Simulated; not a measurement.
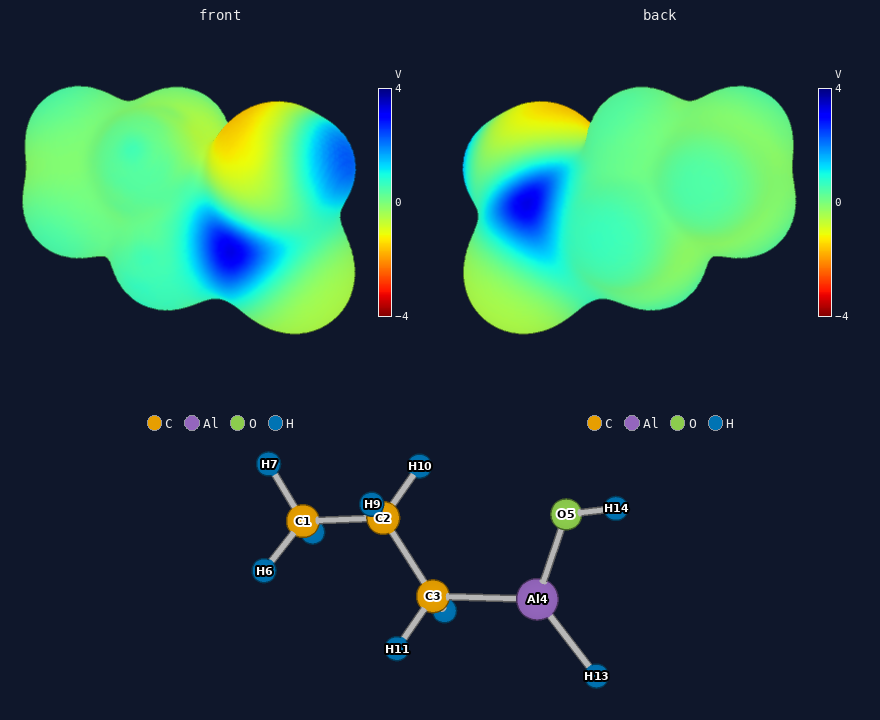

*C$_{3}$H$_{9}$AlO. The molecular electrostatic potential painted on the density surface at 0.002 e/bohr³, seen from the front and from behind; red is negative and blue positive. The bare structure is drawn below in the same view.*

Geometry: PBE0-D3(BJ)/def2-SVP.

These are results of isolated molecule in a Gaussian basis; Kohn-Sham density functional theory, functional PBE0, not measurements.

```yaml
atoms:
  - { symbol: C, position_ang: [-1.5459, -0.2214, -1.6209] }
  - { symbol: C, position_ang: [-0.9088, 0.0303, -0.2617] }
  - { symbol: C, position_ang: [-1.6345, -0.6647, 0.8919] }
  - { symbol: Al, position_ang: [-0.9058, -0.4144, 2.6854] }
  - { symbol: O, position_ang: [0.4938, 0.5538, 2.8409] }
  - { symbol: H, position_ang: [-2.5893, 0.1335, -1.6426] }
  - { symbol: H, position_ang: [-1.0017, 0.2913, -2.4299] }
  - { symbol: H, position_ang: [-1.5626, -1.2976, -1.8588] }
  - { symbol: H, position_ang: [-0.8663, 1.1169, -0.0730] }
  - { symbol: H, position_ang: [0.1459, -0.2939, -0.2862] }
  - { symbol: H, position_ang: [-2.6969, -0.3502, 0.9196] }
  - { symbol: H, position_ang: [-1.6880, -1.7563, 0.7067] }
  - { symbol: H, position_ang: [-1.5421, -1.0609, 3.9951] }
  - { symbol: H, position_ang: [0.9432, 0.7499, 3.6643] }
```

Which sites attract a positive test charge, and which a negative one?

Answer. A positive charge is drawn to the negative regions and a negative charge to the positive ones. The most negative region (about −1.6 V, or −37 kcal/mol for a unit charge) lies over O5, the most positive (about +3.1 V, or +71 kcal/mol for a unit charge) over Al4. O5 is a likely acceptor of a hydrogen bond.

Cost: the run behind this (14 atoms in its input) took 14 s of wall time on 2 threads of Intel Xeon at 2.5 GHz (Skylake/Cascade Lake). Launch command: `dft run input.yaml --threads 2 --pin off --max-ram 4350MiB --events-out events.jsonl --progress --plain --runs-dir runs`. The host was shared, and the program was a development build.
